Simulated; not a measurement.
The input:

```
crystal:
  lattice:
    - [-2.919604, 2.919604, 2.569304]
    - [2.919604, -2.919604, 2.569304]
    - [2.919604, 2.919604, -2.569304]
  atoms:
    - { symbol: Ir, position: [0.25, 0.25, 0.0] }
    - { symbol: Ir, position: [0.75, 0.75, 0.0] }
    - { symbol: Au, position: [0.658, 0.158, 0.816] }
    - { symbol: Au, position: [0.158, 0.342, 0.5] }
    - { symbol: Au, position: [0.342, 0.842, 0.184] }
    - { symbol: Au, position: [0.842, 0.658, 0.5] }
  symmetry: { tolerance: 0.0003 }
kpoints:
  mp_grid: { grid: [9, 9, 8], shift: [0, 0, 0] }
  band_path:
    path:
      - [0.0, 0.0, 0.0]
      - [0.0, 0.0, 0.5]
      - [-0.5, 0.5, 0.5]
      - [0.0, 0.0, 0.0]
      - [0.44360791, 0.44360791, -0.44360791]
    npoints: 13
magnetization:
  spin_polarized: false
scf:
  occupations: { method: fermi_dirac, width: 0.0717 }
  lower_state_search: "off"
  max_iter: 200
hamiltonian:
  pseudopotentials: { kind: paw }
  xc: pbe
basis:
  ecutwfc: 420
  fft_grid_basis: typed
output:
  forces: true
  stress: true
  eigenvalues: true
  bader: true
  populations: true
  elf: true
  write_potential: true
  volumetric_format: npy
  dos:
    e_range: [-12, 8]
    de: 0.05
    projected: { site_lists: { Au: [Au], Ir: [Ir] } }
checkpoint:
  read: saved_state
```

What will the band structure look like? The path is Γ–X–M–Γ–Z.

A metal: bands cross the Fermi level along this path. Bands cross the Fermi level on every line of the path. At Z the nearest levels lie 0.28 eV below and 0.20 eV above the Fermi level.

The structure was built from a prototype or by substitution, so it need not be a known phase. The atoms aren't at rest in this cell (largest force 0.4 eV/Å), so the relaxed material can differ. The cell is at 62 GPa in this functional. Spin-orbit coupling is left out, which matters for Au and Ir.

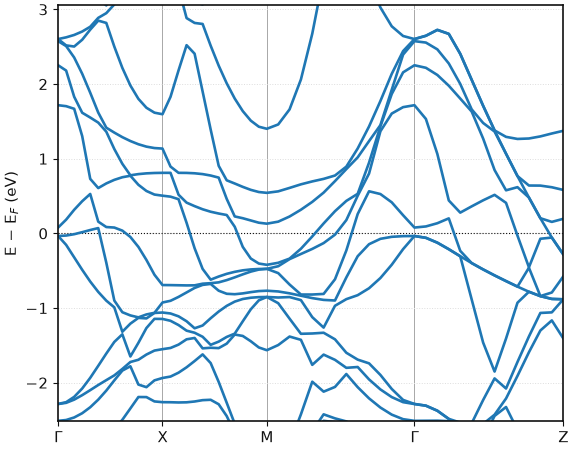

Band structure. Energies are counted from the Fermi level.

Cost: the run behind this (6 atoms in its input) took 95 s of wall time on one thread (processor not recorded). The program was a development build.
